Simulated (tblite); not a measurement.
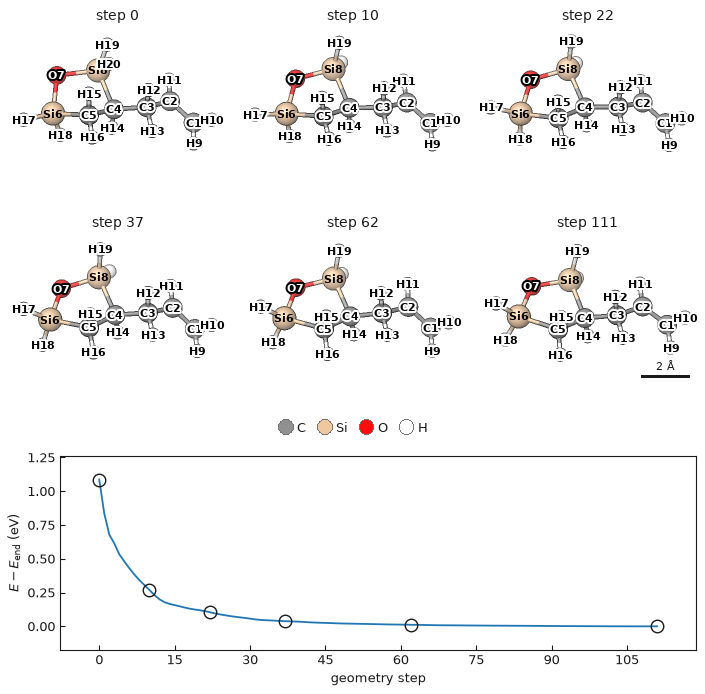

Frames of a relaxation of C5H12OSi2, marked on the history of the run. Style: ball-and-stick. Shown at a tilt.

Computed with GFN2-xTB geometry optimisation, gas phase in tblite 0.8.0. 

> Describe the path.

After 111 geometry steps the energy has fallen by 1.087 eV. The atom that moves furthest after the best rigid fit is H18 (1.10 Å). Largest moves by element: H 1.10 Å, C 0.36 Å, Si 0.30 Å, O 0.30 Å. Near-neighbour distances that change, for instance: O7–Si8 1.746 → 1.638 Å, Si6–O7 1.726 → 1.641 Å, C4–Si8 1.875 → 1.915 Å, C5–Si6 1.878 → 1.908 Å. Among the angles between lasting bonds that change: Si6–O7–Si8 101.8° → 119.8°, C4–C5–Si6 96.9° → 107.5°, H15–C5–H16 116.6° → 106.3°. Groups turn about C5–Si6 by about 40°, Si6–O7 by about 25°, C4–C5 by about 25°. The run took 1.7 s on 1 thread of Arm Neoverse N1, with other jobs on the host. From step 0 to 10: H17 moves most (0.27 Å), energy −0.818 eV. From step 10 to 22: H17 moves most (0.30 Å), energy −0.164 eV. From step 22 to 37: H atoms move most (0.33 Å), energy −0.067 eV. From step 37 to 62: H18 moves most (0.23 Å), energy −0.026 eV. From step 62 to 111: H10 moves most (0.22 Å), energy −0.012 eV.
